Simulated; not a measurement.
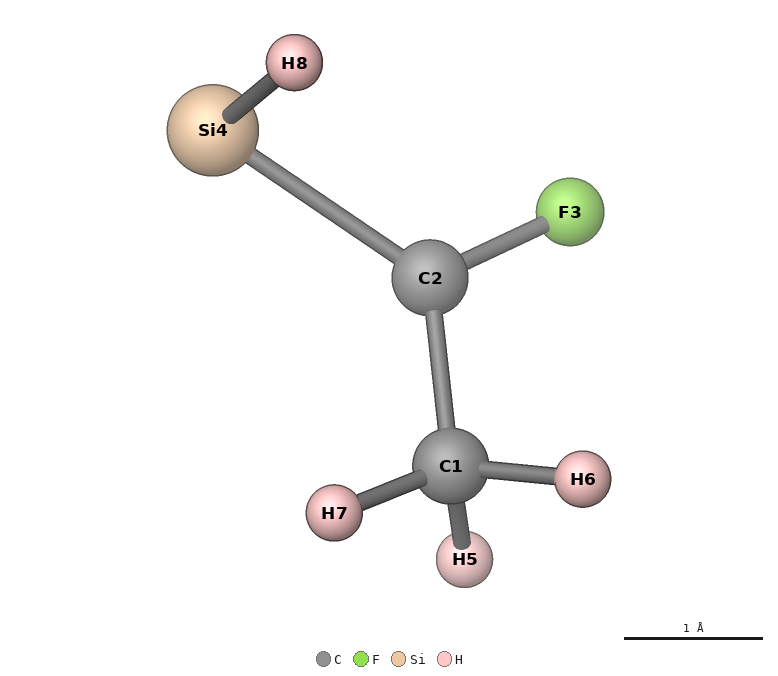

Orthographic view. Distant atoms are faded towards the background colour. The species has charge +1 and is a spin singlet. The geometry was computed by an optimisation with PBE-D4/def2-SVP. No frequency run is at hand to confirm it as a minimum.

Give the geometry as a Z-matrix, atoms in numerical order, with these reference atoms: 2 to 1; 3 to 2, 1; 4 to 2, 3, 1; 5 to 1, 2, 3; 6 to 1, 5, 2; 7 to 1, 6, 5; 8 to 4, 2, 3.

```
C  
C    1   1.461
F    2   1.304   1   115.4
Si   2   1.915   3   117.3   1  -173.7
H    1   1.119   2   108.8   3   -63.7
H    1   1.115   5   105.3   2  -117.2
H    1   1.107   6   110.7   5   117.7
H    4   1.543   2    83.8   3   -94.1
```

The calculation behind this (8 atoms in its input) took 18 s (wall time) on 2 threads of Intel Xeon Platinum 8488C. The host was shared with other jobs. The program was a development build.
